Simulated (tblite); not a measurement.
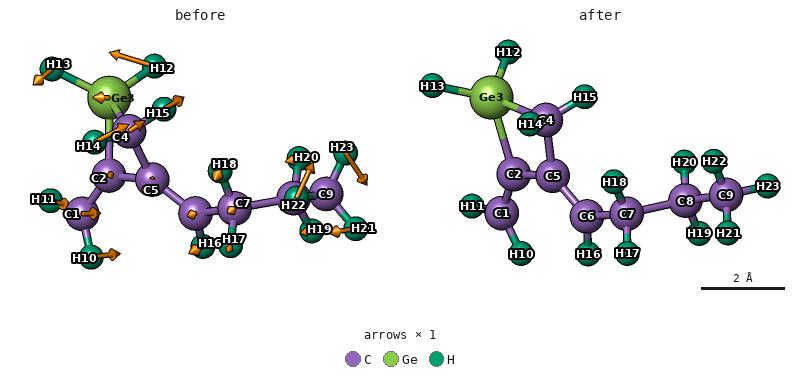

The structure of C8H14Ge before (left) and after (right) a relaxation, at one scale. The orange arrows give the displacements, at their true length.

A ball-and-stick model, seen at a tilt.

Level of theory: GFN2-xTB geometry optimisation, gas phase in tblite. 

Q: What changed between the two?

A: The atom that moves furthest after the best rigid fit is H12 (1.16 Å). By element the largest moves are H 1.16 Å, C 0.58 Å, Ge 0.47 Å. Among the contacts that change: C2–Ge3 1.878 → 1.971 Å, Ge3–C4 1.919 → 1.996 Å, Ge3–H13 1.551 → 1.511 Å, C7–C8 1.500 → 1.534 Å. Among the angles between lasting bonds that change: C2–C5–C4 91.6° → 104.8°, H12–Ge3–H13 116.6° → 106.7°, C4–Ge3–H13 110.0° → 118.8°. Among other motions, torsion angles change about C8–C9 by about 60°, C2–C5 by about 35°, C4–C5 by about 30°. After 144 geometry steps the energy has fallen by 28.6 kcal/mol.

The GFN2-xTB geometry optimisation behind this (23 atoms in its input) needed 1.1 s of wall time on one thread of Arm Neoverse V2, with a peak memory of 0.18 GiB. The host was shared with other jobs, which can slow a run.
